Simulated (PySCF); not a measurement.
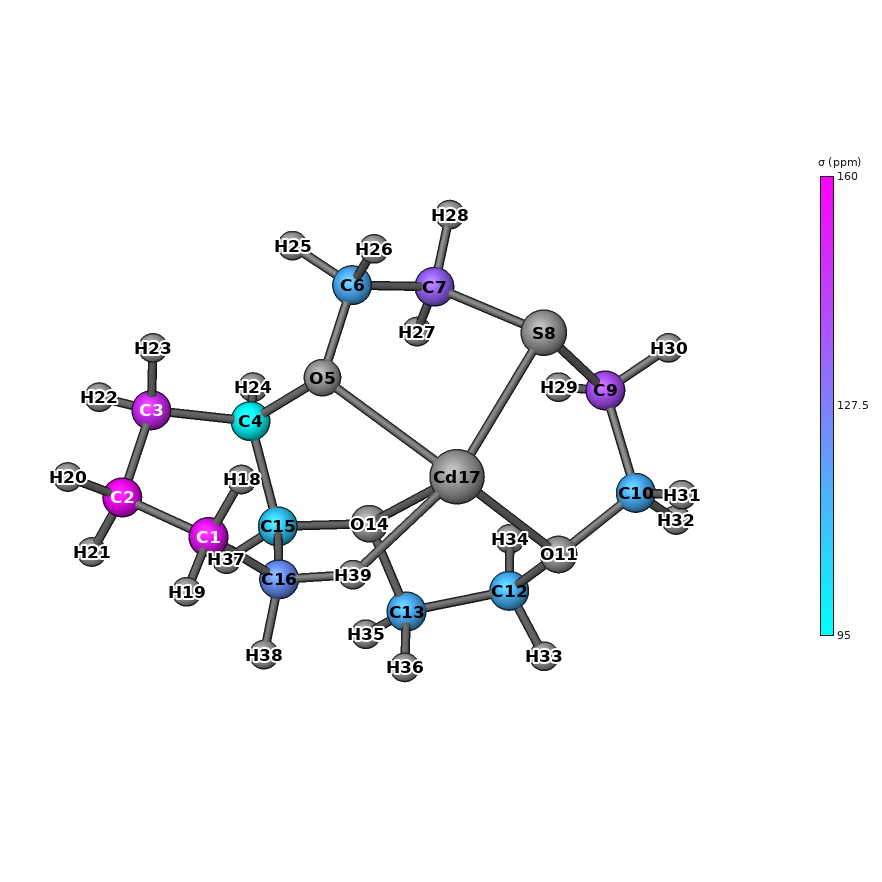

Atoms are coloured by their isotropic NMR shieldings (C only, the others grey). The species has charge +2 and is a spin singlet. Computed geometry: GFN2-xTB optimisation. No frequency run is at hand to confirm it as a minimum. Method: GIAO KT3/pcSseg-1 (def2-SVP on Cd) NMR shielding, non-relativistic, gas phase, but for def2 core potentials on Cd (PySCF 2.14.0).

Q: Which C atom is the most shielded (lowest chemical shift)?

A: C2 (158.9 ppm).

Q: Which C atom is the least shielded (highest chemical shift)?

A: C4 (95.7 ppm).

Q: How wide is the range of C shifts?

A: 63.2 ppm.

List the isotropic NMR shieldings of the C atoms.

```json
{"atom": "C1", "σ (ppm)": "155.3"}
{"atom": "C2", "σ (ppm)": "158.9"}
{"atom": "C3", "σ (ppm)": "149.1"}
{"atom": "C4", "σ (ppm)": "95.7"}
{"atom": "C6", "σ (ppm)": "115.3"}
{"atom": "C7", "σ (ppm)": "134.2"}
{"atom": "C9", "σ (ppm)": "139.5"}
{"atom": "C10", "σ (ppm)": "114.1"}
{"atom": "C12", "σ (ppm)": "112.8"}
{"atom": "C13", "σ (ppm)": "114.5"}
{"atom": "C15", "σ (ppm)": "107.6"}
{"atom": "C16", "σ (ppm)": "122.1"}
```

The geometry is semi-empirical. Around Cd such bond lengths and angles can be off by a tenth of an ångström or more and by several degrees, and values that hang on the shape move with them.

Timing: the KT3/pcSseg-1 Cd:def2-SVP NMR shielding run behind this (39 atoms in its input) needed 66 s (wall time) on one thread of Arm Neoverse V1, with a peak memory of 0.63 GiB. The host was shared with other jobs, which can slow a run.
